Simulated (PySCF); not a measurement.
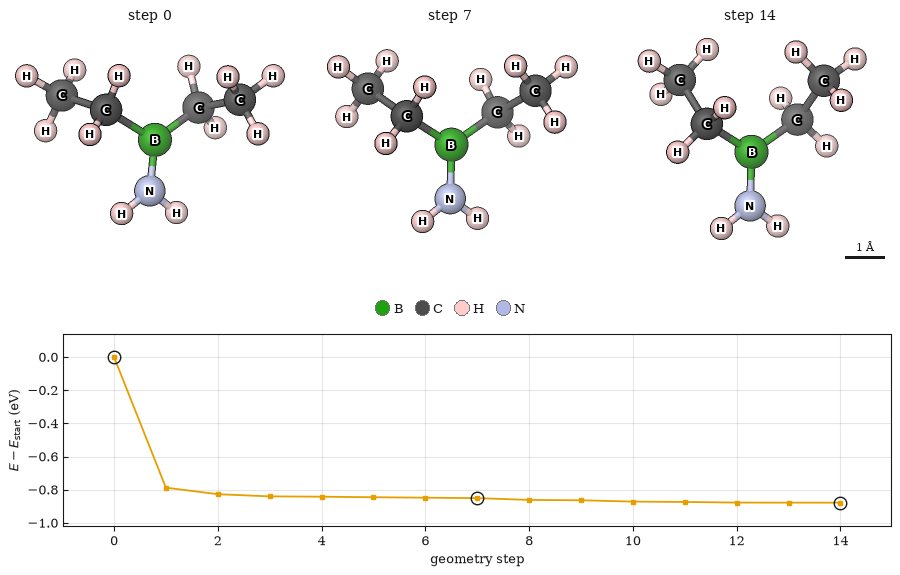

Frames of a relaxation of C4H12BN, marked on the history of the run. The picture is a ball-and-stick view, seen face on.

The start comes from GFN2-xTB. Its atoms were then displaced at random by about 0.03 Å.

All numbers below come from PBE0-D3(BJ)/def2-SVP geometry optimisation, gas phase (PySCF). 

What happens along the run?

Answer. The largest moves after the best rigid fit, 1.21 Å, are those of H atoms. Largest moves by element: H 1.21 Å, C 0.66 Å, N 0.39 Å, B 0.32 Å. Some distances before and after: B–C 1.714 → 1.588 Å, B–N 1.319 → 1.399 Å, B–C 1.518 → 1.589 Å, C–H 1.048 → 1.107 Å. Among the angles between lasting bonds that change: B–C–H 118.6° → 107.1°, C–B–N 126.6° → 119.4°, B–N–H 129.4° → 123.2°. Among other motions, groups turn about B–C by about 35°, B–C by about 35°. After 14 geometry steps the energy has fallen by 0.878 eV. From step 0 to 7: H atoms move most (0.45 Å), energy −0.851 eV. From step 7 to 14: H atoms move most (0.80 Å), energy −0.027 eV.

The PBE0-D3(BJ)/def2-SVP geometry optimisation behind this (18 atoms in its input) took 1.9 min (wall time) on one thread of Arm Neoverse V1, with a peak memory of 0.56 GiB. The host was shared, so the time is rough.
